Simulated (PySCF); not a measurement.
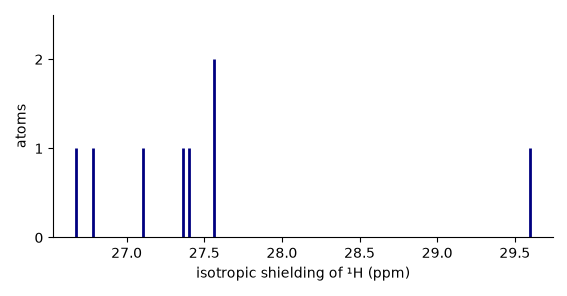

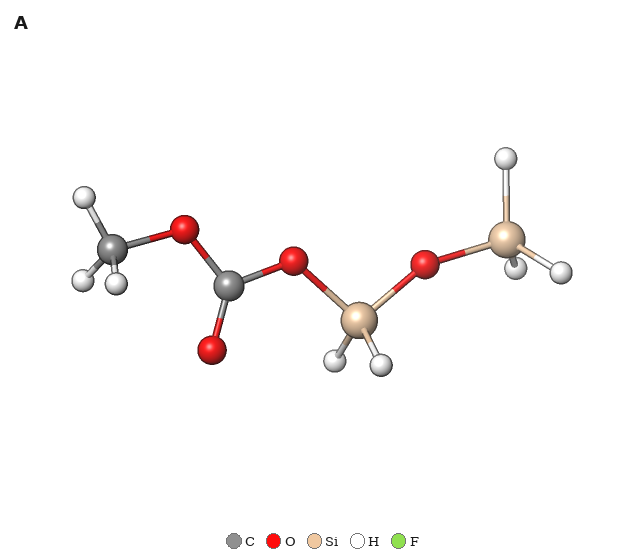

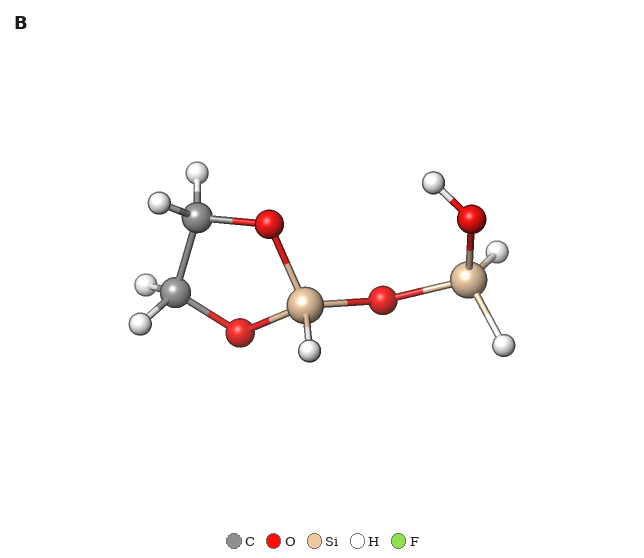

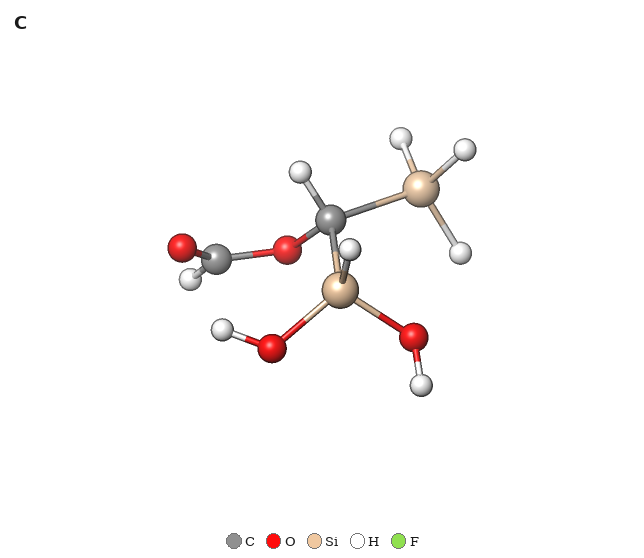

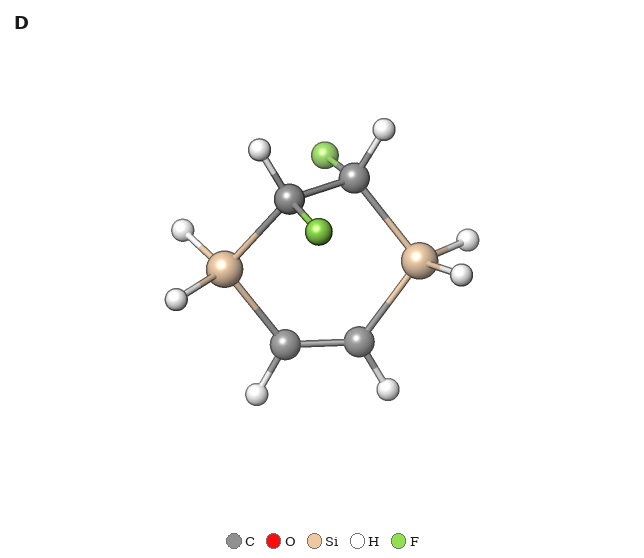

The sticks are computed shieldings of one of the molecules, for one fixed geometry (GFN2-xTB) with near-equal lines merged to their mean. Low shielding means a high chemical shift. Method: GIAO PBE0/pcSseg-1 NMR shielding, non-relativistic, gas phase (PySCF 2.14.0).

Which molecule gives this pattern?

Answer. B, `O[SiH2]O[SiH]1OCCO1`. Its 8 H atoms give lines at 26.67, 26.78, 27.11, 27.36, 27.40, 27.57 (2 atoms), 29.60 ppm.

The geometry is semi-empirical. Around Si such bond lengths and angles can be off by a tenth of an ångström or more and by several degrees, and values that hang on the shape move with them.

Run times: 4 timed runs behind this (PBE0/pcSseg-1 NMR shielding; inputs of 16 atoms) took 54 to 67 s of wall time each, on one thread of Arm Neoverse N1. The hosts were shared with other jobs, which can slow a run.
